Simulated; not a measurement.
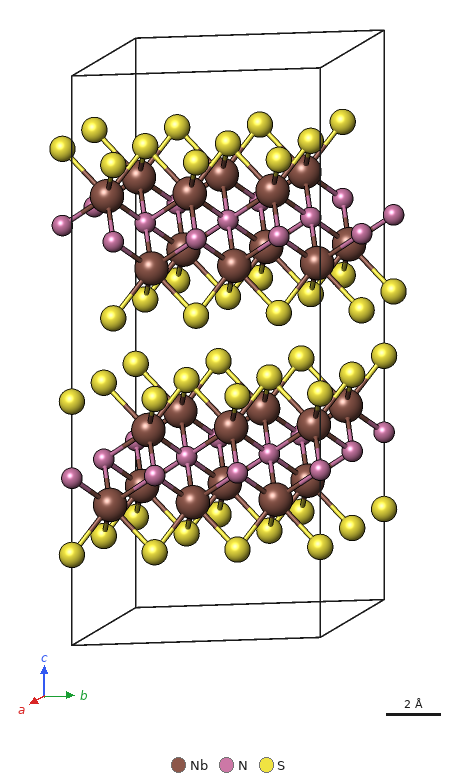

The structure as given in the input (ball-and-stick view of the 2 × 3 repeat of the cell, with the vacuum cut short, seen slightly off an axis; bonded neighbours outside the cell are drawn too).

## Geometry relaxation of Nb2S2N (part 1 of 2)

Nb2S2N (slab, 10 atoms in the cell), computed with DFT PBE+D3(BJ), scalar-relativistic, plane waves, PAW, no spin polarisation.

The input holds or restrains some coordinates.

### What the program printed
```
Engine: dft, x86_64-unknown-linux-gnu
Pseudopotentials: kind: paw
Pseudopotential: Nb, paw, valence charge 13, recommended cutoff 420 eV (normal), Nb.paw
Pseudopotential: N, paw, valence charge 5, recommended cutoff 420 eV (normal), N.paw
Pseudopotential: S, paw, valence charge 6, recommended cutoff 420 eV (normal), S.paw
Functional definition: PBE
  parameter kappa = 0.804
  parameter beta = 0.06672455060314922
  exchange = pbe_x(kappa = kappa, mu = beta*pi^2/3)
  correlation = pbe_c(beta = beta)
Crystal: 10 atoms, lattice volume = 249.259 Å³
Basis set: ecut = 420 eV, 4827 PW (Γ), exchange–correlation on 48×48×400 points (8 copies of the dense FFT grid, shifted against one another)
Bands: 53, of which v1, the nominal top of the filled ones, is band 43 counted from 1 (42 counted from 0)
Symmetry: 2 space group operations
k-points: 43 of 144 (time reversal used)
Non-local potential: Nb, projectors of the file, l = 0: 3, l = 1: 2, l = 2: 2, l = 3: 1
Non-local potential: N, projectors of the file, l = 0: 2, l = 1: 2, l = 2: 1
Non-local potential: S, projectors of the file, l = 0: 2, l = 1: 2, l = 2: 2
PAW form: soft (Blöchl's): semilocal exchange-correlation on the pseudo side does not see the compensation charge
PAW one-centre angular grid: Nb, 590 points (default); XC on 64 Gauss nodes
PAW one-centre angular grid: N, 110 points (default); XC on 64 Gauss nodes
PAW one-centre angular grid: S, 110 points (default); XC on 64 Gauss nodes
Initial density: superposition of atomic densities (neutral atoms: chi_scale 0, normalization atom), corrected by the library's trained network
Initial wavefunctions: pseudopotential atomic-orbital guess
Functional: x = pbe(κ = 0.804, μ = 0.2195149727645171), c = pbe(β = 0.06672455060314922)
SCF iter   1: F=—  HF=-22600.310620 eV  |F-HF|=—  |Δ(HF+E_count)|=         —  Δρ=7.24e-3  dr2=3.40e-1  ethr=1.77e-3  p=-0.000 e·Å  D=-9.62e-7 V/Å  ΔV_dip=0.00 eV  dr2_dipole=1.57e-8  V_vac-E_F(+/−)=5.44/5.44 eV  ⟨swp⟩=8.0  Hψ=11624  notcnv=0  defer=1
efield: sawtooth ramp at fractional position 0.8891 (placed from the atoms, in the widest stretch of the axis that holds none; the zero of the levels goes with the place), width 0.0400; the density the first Hamiltonian is built on has a dipole p = -0.000 e·Å; the dipole correction subtracts the counter field D = -9.62e-7 V/Å, which shifts the + side's vacuum level by +0.00 eV against the − side's; the planar-averaged density in the ramp window peaks in size at 4.2e-5 e/Å³
preconditioner: auto → LDOS  [metal: Δε(μ)=0.053 eV  Ē_g=8.247 eV  σ=0.100 eV  W_gap=0.28  n_scr=20 (ndim 8)  ℏωp=17.3 eV  f_vac=0.383  D(μ)=4.81/eV (n_scr^D=16)  β→1.0]
SCF iter   2: F=—  HF=-22600.301238 eV  |F-HF|=—  |Δ(HF+E_count)|=   9.38e-3  Δρ=4.20e-3  dr2=2.15e-1  ethr=3.96e-4  p=0.000 e·Å  D=7.91e-5 V/Å  ΔV_dip=-0.00 eV  dr2_dipole=4.73e-6  V_vac-E_F(+/−)=5.87/5.87 eV  ⟨swp⟩=3.2  Hψ=3948  notcnv=0  defer=149
SCF iter   3: F=—  HF=-22600.279150 eV  |F-HF|=—  |Δ(HF+E_count)|=   2.21e-2  Δρ=1.10e-3  dr2=1.09e-2  ethr=2.50e-4  p=0.000 e·Å  D=2.10e-6 V/Å  ΔV_dip=-0.00 eV  dr2_dipole=1.24e-8  V_vac-E_F(+/−)=5.58/5.58 eV  ⟨swp⟩=2.0  Hψ=2913  notcnv=0  defer=149
SCF iter   4: F=—  HF=-22600.279302 eV  |F-HF|=—  |Δ(HF+E_count)|=   1.51e-4  Δρ=4.10e-4  dr2=7.93e-4  ethr=1.27e-5  p=-0.000 e·Å  D=-3.81e-6 V/Å  ΔV_dip=0.00 eV  dr2_dipole=2.51e-9  V_vac-E_F(+/−)=5.66/5.66 eV  ⟨swp⟩=2.9  Hψ=3850  notcnv=0  defer=149
SCF iter   5: F=—  HF=-22600.279174 eV  |F-HF|=—  |Δ(HF+E_count)|=   1.27e-4  Δρ=1.25e-4  dr2=1.38e-4  ethr=9.22e-7  p=0.000 e·Å  D=6.25e-6 V/Å  ΔV_dip=-0.00 eV  dr2_dipole=2.52e-8  V_vac-E_F(+/−)=5.65/5.65 eV  ⟨swp⟩=2.6  Hψ=3878  notcnv=0  defer=149
SCF iter   6: F=—  HF=-22600.278877 eV  |F-HF|=—  |Δ(HF+E_count)|=   2.98e-4  Δρ=4.82e-5  dr2=2.64e-5  ethr=1.60e-7  p=-0.000 e·Å  D=-1.45e-6 V/Å  ΔV_dip=0.00 eV  dr2_dipole=7.15e-9  V_vac-E_F(+/−)=5.65/5.65 eV  ⟨swp⟩=2.2  Hψ=3261  notcnv=0  defer=149
SCF iter   7: F=—  HF=-22600.278878 eV  |F-HF|=—  |Δ(HF+E_count)|=   1.12e-6  Δρ=1.57e-5  dr2=5.56e-6  ethr=3.07e-8  p=0.000 e·Å  D=3.57e-6 V/Å  ΔV_dip=-0.00 eV  dr2_dipole=2.61e-9  V_vac-E_F(+/−)=5.65/5.65 eV  ⟨swp⟩=2.2  Hψ=2976  notcnv=0  defer=149
SCF iter   8: F=—  HF=-22600.278878 eV  |F-HF|=—  |Δ(HF+E_count)|=   6.95e-8  Δρ=7.16e-6  dr2=3.31e-7  ethr=6.46e-9  p=-0.000 e·Å  D=-7.79e-7 V/Å  ΔV_dip=0.00 eV  dr2_dipole=1.54e-10  V_vac-E_F(+/−)=5.65/5.65 eV  ⟨swp⟩=2.0  Hψ=2645  notcnv=0  defer=149
SCF iter   9: F=-22600.278878 eV  HF=-22600.278878 eV  |F-HF|=1.86e-8  |Δ(HF+E_count)|=   1.60e-7  Δρ=2.68e-6  dr2=6.05e-8  ethr=2.62e-10  p=0.000 e·Å  D=1.10e-6 V/Å  ΔV_dip=-0.00 eV  dr2_dipole=6.17e-11  V_vac-E_F(+/−)=5.65/5.65 eV  ⟨swp⟩=20.7  Hψ=20920  notcnv=0
SCF 1 converged in 9 iterations: F = -22600.278878 eV  dr2 = 6.05e-8
  greatest PAW one-centre occupation: 0.998 electrons in one spin orbital (limit 2), on the Nb atom at site 6 (counted from 0), in its partial waves of l = 0
relax step   1: F+E_penalty+E_count = -22600.27887780 eV  Δ(F+E_penalty+E_count) = +0.000e0 eV  max|allowed force component| = 5.781e-2 eV/Å  Δτ_max = 0.0000 Å  (9 SCF iters, dr2 threshold 2.25e-7 eV, accepted)
Initial density: handed on by an earlier stage of this run
Initial wavefunctions: those handed on with the density
iter 1 solved again at ethr=2.77e-4 eV; its pass at ethr=3.10e-3 eV (dr2=2.38e-1 eV) is discarded
SCF iter   1: F=—  HF=-22600.330827 eV  |F-HF|=—  |Δ(HF+E_count)|=         —  Δρ=1.01e-2  dr2=2.31e-1  ethr=2.77e-4  p=0.000 e·Å  D=1.38e-6 V/Å  ΔV_dip=-0.00 eV  dr2_dipole=2.43e-2  V_vac-E_F(+/−)=5.64/5.64 eV  ⟨swp⟩=2.0  Hψ=8899  notcnv=0  defer=143
efield: sawtooth ramp at fractional position 0.8891 (handed on by an earlier solve), width 0.0400; the density the first Hamiltonian is built on has a dipole p = 0.000 e·Å; the dipole correction subtracts the counter field D = 1.38e-6 V/Å, which shifts the + side's vacuum level by -0.00 eV against the − side's; the planar-averaged density in the ramp window peaks in size at 9.5e-7 e/Å³
preconditioner: auto → LDOS  [metal: Δε(μ)=0.005 eV  Ē_g=8.238 eV  σ=0.100 eV  W_gap=0.03  n_scr=20 (ndim 8)  ℏωp=17.3 eV  f_vac=0.389  D(μ)=5.25/eV (n_scr^D=18)  β→1.0]
SCF iter   2: F=—  HF=-22600.305842 eV  |F-HF|=—  |Δ(HF+E_count)|=   2.50e-2  Δρ=4.37e-3  dr2=8.24e-2  ethr=2.68e-4  p=0.006 e·Å  D=4.41e-3 V/Å  ΔV_dip=-0.13 eV  dr2_dipole=6.80e-3  V_vac-E_F(+/−)=5.54/5.67 eV  ⟨swp⟩=2.7  Hψ=4251  notcnv=0  defer=143
SCF iter   3: F=—  HF=-22600.284690 eV  |F-HF|=—  |Δ(HF+E_count)|=   2.12e-2  Δρ=1.07e-3  dr2=6.67e-3  ethr=9.58e-5  p=-0.003 e·Å  D=-1.97e-3 V/Å  ΔV_dip=0.06 eV  dr2_dipole=1.32e-4  V_vac-E_F(+/−)=5.71/5.65 eV  ⟨swp⟩=2.4  Hψ=4235  notcnv=0  defer=143
SCF iter   4: F=—  HF=-22600.283209 eV  |F-HF|=—  |Δ(HF+E_count)|=   1.48e-3  Δρ=2.85e-4  dr2=1.17e-3  ethr=7.75e-6  p=0.002 e·Å  D=1.14e-3 V/Å  ΔV_dip=-0.03 eV  dr2_dipole=1.33e-4  V_vac-E_F(+/−)=5.62/5.66 eV  ⟨swp⟩=3.0  Hψ=4028  notcnv=0  defer=143
SCF iter   5: F=—  HF=-22600.283166 eV  |F-HF|=—  |Δ(HF+E_count)|=   4.32e-5  Δρ=1.44e-4  dr2=2.16e-4  ethr=1.36e-6  p=0.000 e·Å  D=2.28e-4 V/Å  ΔV_dip=-0.01 eV  dr2_dipole=2.15e-5  V_vac-E_F(+/−)=5.65/5.66 eV  ⟨swp⟩=2.0  Hψ=3652  notcnv=0  defer=143
SCF iter   6: F=—  HF=-22600.283154 eV  |F-HF|=—  |Δ(HF+E_count)|=   1.14e-5  Δρ=4.22e-5  dr2=4.56e-5  ethr=2.51e-7  p=0.000 e·Å  D=1.21e-4 V/Å  ΔV_dip=-0.00 eV  dr2_dipole=3.19e-6  V_vac-E_F(+/−)=5.65/5.66 eV  ⟨swp⟩=2.2  Hψ=3117  notcnv=0  defer=143
SCF iter   7: F=—  HF=-22600.282839 eV  |F-HF|=—  |Δ(HF+E_count)|=   3.15e-4  Δρ=1.85e-5  dr2=4.68e-6  ethr=5.30e-8  p=0.000 e·Å  D=7.72e-5 V/Å  ΔV_dip=-0.00 eV  dr2_dipole=4.26e-8  V_vac-E_F(+/−)=5.66/5.66 eV  ⟨swp⟩=1.5  Hψ=2657  notcnv=0  defer=143
iter 8 did not close the SCF: its close was put off until two iterations running show no level that it waits for move by more than its bar (scf_convergence_deferred on its scf_iter line)
SCF iter   8: F=-22600.282839 eV  HF=-22600.282839 eV  |F-HF|=1.53e-7  |Δ(HF+E_count)|=   1.31e-7  Δρ=5.63e-6  dr2=8.95e-8  ethr=2.43e-10  p=0.000 e·Å  D=7.04e-5 V/Å  ΔV_dip=-0.00 eV  dr2_dipole=1.42e-9  V_vac-E_F(+/−)=5.66/5.66 eV  ⟨swp⟩=19.9  Hψ=23218  notcnv=0
iter 9 did not close the SCF: its close was put off until two iterations running show no level that it waits for move by more than its bar (scf_convergence_deferred on its scf_iter line)
SCF iter   9: F=-22600.282839 eV  HF=-22600.282839 eV  |F-HF|=3.59e-8  |Δ(HF+E_count)|=   1.56e-7  Δρ=1.90e-6  dr2=1.57e-8  ethr=1.04e-10  p=0.000 e·Å  D=6.28e-5 V/Å  ΔV_dip=-0.00 eV  dr2_dipole=1.44e-9  V_vac-E_F(+/−)=5.66/5.66 eV  ⟨swp⟩=8.7  Hψ=17428  notcnv=0
SCF iter  10: F=-22600.282839 eV  HF=-22600.282839 eV  |F-HF|=6.56e-9  |Δ(HF+E_count)|=   3.91e-8  Δρ=7.43e-7  dr2=2.22e-9  ethr=1.83e-11  p=0.000 e·Å  D=6.48e-5 V/Å  ΔV_dip=-0.00 eV  dr2_dipole=1.21e-9  V_vac-E_F(+/−)=5.66/5.66 eV  ⟨swp⟩=8.2  Hψ=15846  notcnv=0
SCF 2 converged in 10 iterations: F = -22600.282839 eV  dr2 = 2.22e-9
relax step   2: F+E_penalty+E_count = -22600.28283936 eV  Δ(F+E_penalty+E_count) = -3.962e-3 eV  max|allowed force component| = 1.085e-1 eV/Å  Δτ_max = 0.1331 Å  (10 SCF iters, dr2 threshold 2.09e-7 eV, accepted)
SCF iter   1: F=—  HF=-22600.286042 eV  |F-HF|=—  |Δ(HF+E_count)|=         —  Δρ=1.62e-3  dr2=6.26e-3  ethr=6.72e-5  p=0.000 e·Å  D=6.48e-5 V/Å  ΔV_dip=-0.00 eV  dr2_dipole=8.08e-4  V_vac-E_F(+/−)=5.66/5.66 eV  ⟨swp⟩=2.0  Hψ=4407  notcnv=0  defer=151
efield: sawtooth ramp at fractional position 0.8891 (handed on by an earlier solve), width 0.0400; the density the first Hamiltonian is built on has a dipole p = 0.000 e·Å; the dipole correction subtracts the counter field D = 6.48e-5 V/Å, which shifts the + side's vacuum level by -0.00 eV against the − side's; the planar-averaged density in the ramp window peaks in size at 7.4e-7 e/Å³
preconditioner: auto → LDOS  [metal: Δε(μ)=0.006 eV  Ē_g=8.236 eV  σ=0.100 eV  W_gap=0.03  n_scr=20 (ndim 8)  ℏωp=17.3 eV  f_vac=0.389  D(μ)=5.31/eV (n_scr^D=18)  β→1.0]
SCF iter   2: F=—  HF=-22600.285166 eV  |F-HF|=—  |Δ(HF+E_count)|=   8.76e-4  Δρ=6.83e-4  dr2=2.10e-3  ethr=7.28e-6  p=0.001 e·Å  D=9.73e-4 V/Å  ΔV_dip=-0.03 eV  dr2_dipole=4.66e-4  V_vac-E_F(+/−)=5.62/5.65 eV  ⟨swp⟩=2.9  Hψ=5163  notcnv=0  defer=151
SCF iter   3: F=—  HF=-22600.284663 eV  |F-HF|=—  |Δ(HF+E_count)|=   5.03e-4  Δρ=1.61e-4  dr2=1.77e-4  ethr=2.45e-6  p=-0.000 e·Å  D=-2.42e-4 V/Å  ΔV_dip=0.01 eV  dr2_dipole=3.93e-7  V_vac-E_F(+/−)=5.66/5.66 eV  ⟨swp⟩=2.0  Hψ=3815  notcnv=0  defer=151
SCF iter   4: F=—  HF=-22600.284320 eV  |F-HF|=—  |Δ(HF+E_count)|=   3.43e-4  Δρ=4.15e-5  dr2=1.48e-5  ethr=2.06e-7  p=0.000 e·Å  D=1.51e-4 V/Å  ΔV_dip=-0.00 eV  dr2_dipole=4.85e-6  V_vac-E_F(+/−)=5.65/5.65 eV  ⟨swp⟩=3.2  Hψ=3971  notcnv=0  defer=151
SCF iter   5: F=—  HF=-22600.284321 eV  |F-HF|=—  |Δ(HF+E_count)|=   5.00e-7  Δρ=2.27e-5  dr2=3.11e-6  ethr=1.72e-8  p=-0.000 e·Å  D=-7.40e-6 V/Å  ΔV_dip=0.00 eV  dr2_dipole=6.48e-7  V_vac-E_F(+/−)=5.65/5.65 eV  ⟨swp⟩=2.3  Hψ=3701  notcnv=0  defer=151
SCF iter   6: F=-22600.284320 eV  HF=-22600.284321 eV  |F-HF|=7.73e-7  |Δ(HF+E_count)|=   1.50e-7  Δρ=7.78e-6  dr2=6.78e-7  ethr=8.56e-10  p=-0.000 e·Å  D=-1.27e-6 V/Å  ΔV_dip=0.00 eV  dr2_dipole=2.33e-7  V_vac-E_F(+/−)=5.65/5.65 eV  ⟨swp⟩=20.2  Hψ=22439  notcnv=0
SCF 3 converged in 6 iterations: F = -22600.284320 eV  dr2 = 6.78e-7
  greatest PAW one-centre occupation: 0.998 electrons in one spin orbital (limit 2), on the Nb atom at site 0 (counted from 0), in its partial waves of l = 0
relax step   3: F+E_penalty+E_count = -22600.28432001 eV  Δ(F+E_penalty+E_count) = -1.481e-3 eV  max|allowed force component| = 3.245e-2 eV/Å  Δτ_max = 0.0209 Å  (6 SCF iters, dr2 threshold 7.36e-7 eV, accepted)
SCF iter   1: F=—  HF=-22600.285069 eV  |F-HF|=—  |Δ(HF+E_count)|=         —  Δρ=7.97e-4  dr2=1.73e-3  ethr=1.78e-5  p=-0.000 e·Å  D=-1.28e-6 V/Å  ΔV_dip=0.00 eV  dr2_dipole=4.81e-4  V_vac-E_F(+/−)=5.66/5.66 eV  ⟨swp⟩=2.0  Hψ=4359  notcnv=0  defer=113
efield: sawtooth ramp at fractional position 0.8891 (handed on by an earlier solve), width 0.0400; the density the first Hamiltonian is built on has a dipole p = -0.000 e·Å; the dipole correction subtracts the counter field D = -1.28e-6 V/Å, which shifts the + side's vacuum level by +0.00 eV against the − side's; the planar-averaged density in the ramp window peaks in size at 7.6e-7 e/Å³
preconditioner: auto → LDOS  [metal: Δε(μ)=0.006 eV  Ē_g=8.242 eV  σ=0.100 eV  W_gap=0.03  n_scr=20 (ndim 8)  ℏωp=17.3 eV  f_vac=0.390  D(μ)=5.33/eV (n_scr^D=18)  β→1.0]
SCF iter   2: F=—  HF=-22600.284858 eV  |F-HF|=—  |Δ(HF+E_count)|=   2.11e-4  Δρ=3.30e-4  dr2=4.38e-4  ethr=2.01e-6  p=0.001 e·Å  D=5.48e-4 V/Å  ΔV_dip=-0.02 eV  dr2_dipole=9.19e-5  V_vac-E_F(+/−)=5.64/5.66 eV  ⟨swp⟩=2.3  Hψ=4505  notcnv=0  defer=119
SCF iter   3: F=—  HF=-22600.284741 eV  |F-HF|=—  |Δ(HF+E_count)|=   1.17e-4  Δρ=8.78e-5  dr2=4.29e-5  ethr=5.10e-7  p=-0.000 e·Å  D=-1.19e-4 V/Å  ΔV_dip=0.00 eV  dr2_dipole=6.06e-7  V_vac-E_F(+/−)=5.66/5.66 eV  ⟨swp⟩=2.1  Hψ=3909  notcnv=0  defer=119
SCF iter   4: F=—  HF=-22600.284413 eV  |F-HF|=—  |Δ(HF+E_count)|=   3.28e-4  Δρ=1.93e-5  dr2=3.12e-6  ethr=4.99e-8  p=0.000 e·Å  D=1.18e-4 V/Å  ΔV_dip=-0.00 eV  dr2_dipole=6.76e-7  V_vac-E_F(+/−)=5.65/5.66 eV  ⟨swp⟩=2.9  Hψ=4340  notcnv=0  defer=119
SCF iter   5: F=—  HF=-22600.284413 eV  |F-HF|=—  |Δ(HF+E_count)|=   8.41e-8  Δρ=9.14e-6  dr2=7.55e-7  ethr=3.63e-9  p=0.000 e·Å  D=3.75e-5 V/Å  ΔV_dip=-0.00 eV  dr2_dipole=1.35e-7  V_vac-E_F(+/−)=5.65/5.66 eV  ⟨swp⟩=2.3  Hψ=3482  notcnv=0  defer=119
SCF iter   6: F=—  HF=-22600.284413 eV  |F-HF|=—  |Δ(HF+E_count)|=   3.92e-8  Δρ=4.05e-6  dr2=2.15e-7  ethr=8.78e-10  p=0.000 e·Å  D=3.94e-5 V/Å  ΔV_dip=-0.00 eV  dr2_dipole=5.27e-8  V_vac-E_F(+/−)=5.65/5.66 eV  ⟨swp⟩=1.6  Hψ=2512  notcnv=0  defer=119
SCF iter   7: F=-22600.284413 eV  HF=-22600.284413 eV  |F-HF|=2.03e-8  |Δ(HF+E_count)|=   2.16e-8  Δρ=9.84e-7  dr2=2.04e-8  ethr=1.10e-10  p=0.000 e·Å  D=3.91e-5 V/Å  ΔV_dip=-0.00 eV  dr2_dipole=4.22e-9  V_vac-E_F(+/−)=5.65/5.66 eV  ⟨swp⟩=17.7  Hψ=19437  notcnv=0
SCF 4 converged in 7 iterations: F = -22600.284413 eV  dr2 = 2.04e-8
relax step   4: F+E_penalty+E_count = -22600.28441264 eV  Δ(F+E_penalty+E_count) = -9.263e-5 eV  max|allowed force component| = 3.589e-2 eV/Å  Δτ_max = 0.0103 Å  (7 SCF iters, dr2 threshold 9.42e-8 eV, accepted)
SCF iter   1: F=—  HF=-22600.285412 eV  |F-HF|=—  |Δ(HF+E_count)|=         —  Δρ=1.06e-3  dr2=2.28e-3  ethr=3.55e-5  p=0.000 e·Å  D=3.90e-5 V/Å  ΔV_dip=-0.00 eV  dr2_dipole=7.65e-5  V_vac-E_F(+/−)=5.65/5.65 eV  ⟨swp⟩=2.0  Hψ=4400  notcnv=0  defer=146
efield: sawtooth ramp at fractional position 0.8891 (handed on by an earlier solve), width 0.0400; the density the first Hamiltonian is built on has a dipole p = 0.000 e·Å; the dipole correction subtracts the counter field D = 3.90e-5 V/Å, which shifts the + side's vacuum level by -0.00 eV against the − side's; the planar-averaged density in the ramp window peaks in size at 7.7e-7 e/Å³
preconditioner: auto → LDOS  [metal: Δε(μ)=0.006 eV  Ē_g=8.243 eV  σ=0.100 eV  W_gap=0.03  n_scr=20 (ndim 8)  ℏωp=17.3 eV  f_vac=0.390  D(μ)=5.36/eV (n_scr^D=18)  β→1.0]
SCF iter   2: F=—  HF=-22600.285046 eV  |F-HF|=—  |Δ(HF+E_count)|=   3.67e-4  Δρ=4.34e-4  dr2=8.01e-4  ethr=2.66e-6  p=0.001 e·Å  D=6.63e-4 V/Å  ΔV_dip=-0.02 eV  dr2_dipole=1.51e-4  V_vac-E_F(+/−)=5.63/5.65 eV  ⟨swp⟩=3.2  Hψ=5179  notcnv=0  defer=148
SCF iter   3: F=—  HF=-22600.284840 eV  |F-HF|=—  |Δ(HF+E_count)|=   2.06e-4  Δρ=1.04e-4  dr2=7.06e-5  ethr=9.31e-7  p=-0.000 e·Å  D=-1.51e-4 V/Å  ΔV_dip=0.00 eV  dr2_dipole=1.69e-6  V_vac-E_F(+/−)=5.66/5.65 eV  ⟨swp⟩=2.0  Hψ=3812  notcnv=0  defer=148
SCF iter   4: F=—  HF=-22600.284498 eV  |F-HF|=—  |Δ(HF+E_count)|=   3.42e-4  Δρ=2.70e-5  dr2=9.15e-6  ethr=8.21e-8  p=0.000 e·Å  D=1.12e-4 V/Å  ΔV_dip=-0.00 eV  dr2_dipole=2.44e-6  V_vac-E_F(+/−)=5.65/5.65 eV  ⟨swp⟩=3.2  Hψ=4344  notcnv=0  defer=148
SCF iter   5: F=—  HF=-22600.284498 eV  |F-HF|=—  |Δ(HF+E_count)|=   1.66e-7  Δρ=1.48e-5  dr2=1.80e-6  ethr=1.06e-8  p=-0.000 e·Å  D=-3.29e-6 V/Å  ΔV_dip=0.00 eV  dr2_dipole=2.95e-7  V_vac-E_F(+/−)=5.65/5.65 eV  ⟨swp⟩=2.3  Hψ=3419  notcnv=0  defer=148
SCF iter   6: F=—  HF=-22600.284498 eV  |F-HF|=—  |Δ(HF+E_count)|=   7.24e-8  Δρ=4.71e-6  dr2=3.79e-7  ethr=2.10e-9  p=0.000 e·Å  D=2.67e-6 V/Å  ΔV_dip=-0.00 eV  dr2_dipole=3.70e-8  V_vac-E_F(+/−)=5.65/5.65 eV  ⟨swp⟩=1.9  Hψ=3096  notcnv=0  defer=148
SCF iter   7: F=-22600.284498 eV  HF=-22600.284498 eV  |F-HF|=4.30e-8  |Δ(HF+E_count)|=   1.39e-8  Δρ=1.54e-6  dr2=4.94e-8  ethr=1.34e-10  p=0.000 e·Å  D=4.55e-6 V/Å  ΔV_dip=-0.00 eV  dr2_dipole=2.84e-9  V_vac-E_F(+/−)=5.65/5.65 eV  ⟨swp⟩=18.3  Hψ=20269  notcnv=0
SCF 5 converged in 7 iterations: F = -22600.284498 eV  dr2 = 4.94e-8
relax step   5: F+E_penalty+E_count = -22600.28449751 eV  Δ(F+E_penalty+E_count) = -8.487e-5 eV  max|allowed force component| = 1.849e-3 eV/Å  Δτ_max = 0.0140 Å  (7 SCF iters, dr2 threshold 1.15e-7 eV, accepted)
iter 1 solved again at ethr=5.77e-11 eV; its pass at ethr=3.10e-3 eV (dr2=4.97e-8 eV) is discarded
SCF iter   1: F=—  HF=-22600.284478 eV  |F-HF|=—  |Δ(HF+E_count)|=         —  Δρ=1.67e-6  dr2=4.92e-8  ethr=5.77e-11  p=0.000 e·Å  D=4.55e-6 V/Å  ΔV_dip=-0.00 eV  dr2_dipole=1.68e-9  V_vac-E_F(+/−)=5.65/5.65 eV  ⟨swp⟩=1.0  Hψ=5590  notcnv=0
efield: sawtooth ramp at fractional position 0.8891 (handed on by an earlier solve), width 0.0400; the density the first Hamiltonian is built on has a dipole p = 0.000 e·Å; the dipole correction subtracts the counter field D = 4.55e-6 V/Å, which shifts the + side's vacuum level by -0.00 eV against the − side's; the planar-averaged density in the ramp window peaks in size at 7.5e-7 e/Å³
preconditioner: auto → LDOS  [metal: Δε(μ)=0.006 eV  Ē_g=8.243 eV  σ=0.100 eV  W_gap=0.03  n_scr=20 (ndim 8)  ℏωp=17.3 eV  f_vac=0.390  D(μ)=5.37/eV (n_scr^D=18)  β→1.0]
SCF iter   2: F=—  HF=-22600.284498 eV  |F-HF|=—  |Δ(HF+E_count)|=   1.91e-5  Δρ=1.37e-6  dr2=1.53e-8  ethr=5.72e-11  p=-0.000 e·Å  D=-1.02e-6 V/Å  ΔV_dip=0.00 eV  dr2_dipole=5.69e-10  V_vac-E_F(+/−)=5.65/5.65 eV  ⟨swp⟩=2.0  Hψ=3590  notcnv=0
SCF iter   3: F=-22600.284498 eV  HF=-22600.284498 eV  |F-HF|=5.79e-9  |Δ(HF+E_count)|=  8.33e-10  Δρ=5.27e-7  dr2=6.22e-9  ethr=1.05e-11  p=0.000 e·Å  D=1.39e-6 V/Å  ΔV_dip=-0.00 eV  dr2_dipole=6.31e-10  V_vac-E_F(+/−)=5.65/5.65 eV  ⟨swp⟩=10.4  Hψ=16319  notcnv=0
SCF 6 converged in 3 iterations: F = -22600.284498 eV  dr2 = 6.22e-9
relax step   6: F+E_penalty+E_count = -22600.28449755 eV  Δ(F+E_penalty+E_count) = -4.020e-8 eV  max|allowed force component| = 1.854e-3 eV/Å  Δτ_max = 0.0000 Å  (3 SCF iters, accepted)
```

Timing: the PBE+D3(BJ) relaxation behind this (10 atoms in its input) took 6.1 min on one thread of Intel Xeon Platinum 8259CL (Skylake/Cascade Lake), with a peak memory of 0.79 GiB. Command: `dft run input.yaml --threads 1 --pin off --max-ram 3072MiB --backend cpu --events-out ev --progress --plain --runs-dir out`. The host was shared, and the program was a development build.
